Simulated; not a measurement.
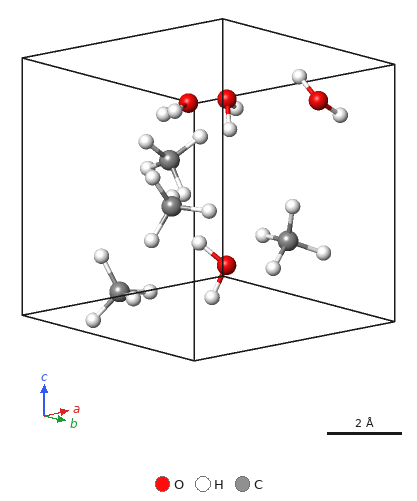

Starting frame of a dynamics run of a periodic cell with 4 H2O + 4 CH4 at 0.608 g/cm³. The picture is a ball-and-stick view of the simulation cell, seen from a free direction.

These are results of DFT r2SCAN, scalar-relativistic, plane waves, PAW, not measurements.

Input
```yaml
accuracy: low
crystal:
  lattice:
    - [7.191966, 0.0, 0.0]
    - [0.0, 7.191966, 0.0]
    - [0.0, 0.0, 7.191966]
  atoms:
    - { symbol: O, position: [0.7881652, 0.80333882, 0.85675366] }
    - { symbol: H, position: [0.70467294, 0.79012602, 0.96035521] }
    - { symbol: H, position: [0.78493306, 0.93433587, 0.82355657] }
    - { symbol: O, position: [0.87878445, 0.16582742, 0.73530753] }
    - { symbol: H, position: [0.91332699, 0.14069245, 0.60805194] }
    - { symbol: H, position: [0.82011276, 0.28680439, 0.72964261] }
    - { symbol: O, position: [0.16593069, 0.77286463, 0.93647044] }
    - { symbol: H, position: [0.03218299, 0.78489183, 0.915394] }
    - { symbol: H, position: [0.19821566, 0.65630028, 0.87945972] }
    - { symbol: O, position: [0.3494279, 0.78041417, 0.27925236] }
    - { symbol: H, position: [0.27453618, 0.78350583, 0.166197] }
    - { symbol: H, position: [0.28135377, 0.70096338, 0.36230076] }
    - { symbol: C, position: [0.27000296, 0.25144643, 0.09424022] }
    - { symbol: H, position: [0.29465987, 0.39911262, 0.11684829] }
    - { symbol: H, position: [0.15533326, 0.23160039, -0.00240812] }
    - { symbol: H, position: [0.23741547, 0.18426475, 0.22582805] }
    - { symbol: H, position: [0.39434678, 0.1871275, 0.03733271] }
    - { symbol: C, position: [0.87118755, 0.52969005, 0.2506107] }
    - { symbol: H, position: [0.72856269, 0.5502205, 0.29703819] }
    - { symbol: H, position: [0.87326723, 0.44154388, 0.12777698] }
    - { symbol: H, position: [0.95165743, 0.46263558, 0.35989208] }
    - { symbol: H, position: [0.93374137, 0.66318214, 0.21747608] }
    - { symbol: C, position: [0.70994088, 1.04181392, 0.32276294] }
    - { symbol: H, position: [0.62294053, 1.14553706, 0.3904189] }
    - { symbol: H, position: [0.71977463, 0.9194411, 0.41081034] }
    - { symbol: H, position: [0.8475684, 1.09908232, 0.29346919] }
    - { symbol: H, position: [0.64362389, 1.00261272, 0.19291889] }
    - { symbol: C, position: [0.36783826, 0.42727726, 0.62230793] }
    - { symbol: H, position: [0.446177, 0.51540277, 0.71740032] }
    - { symbol: H, position: [0.37515512, 0.28311977, 0.66755428] }
    - { symbol: H, position: [0.42588235, 0.44085841, 0.48335066] }
    - { symbol: H, position: [0.22244333, 0.47025766, 0.62008635] }
basis:
  ecutwfc: 500.0
kpoints:
  mp_grid: { grid: [1, 1, 1] }
hamiltonian:
  xc: r2scan
scf:
  occupations: { method: fermi_dirac, width: 0.02 }
  lower_state_search: "off"
md:
  timestep: 0.5
  n_steps: 60
  ensemble: nvt_langevin
  temperature: 500.0
  initial_velocities: maxwell_boltzmann
  seed: 505625
  friction: 0.02
```

Launched with:
```bash
dft run input.yaml --threads 1 --pin off --max-ram 3072MiB --backend cpu --events-out ev --progress --plain --runs-dir out
```

### What does the trajectory do?

The mean temperature in the second half is 356 K (standard deviation 32 K). The potential energy is still drifting at the end, so the run hasn't reached equilibrium. The potential energy in the second half lies on average 24.9 meV per atom above the first frame. Root-mean-square distances from the starting positions over the second half, with the common drift of all atoms taken out: H 0.39 Å, O 0.20 Å, C 0.20 Å. The heavy atoms stay within a fraction of a molecule's size of their starting places; so short a run doesn't tell a liquid from a solid.

Along the run (each row but the first and the last is the mean over the interval that it begins):

```csv
time (fs),potential energy (meV/atom),T (K)
0.0,0.0,484
5.0,19.8,348
10.0,18.4,348
15.0,23.3,348
20.0,22.9,389
25.0,28.1,337
30.0,29.9,314
```

The paths of the atoms:

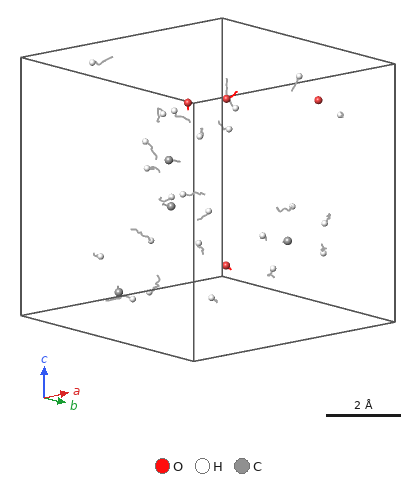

Limits of the set-up: the program's low-accuracy preset was used; the periodic images lie only 7.2 Å apart, so the values are limited by the cell's size.

Cost: 16 min on 1 thread of Arm Neoverse V1 (shared host), peak memory 0.79 GiB.
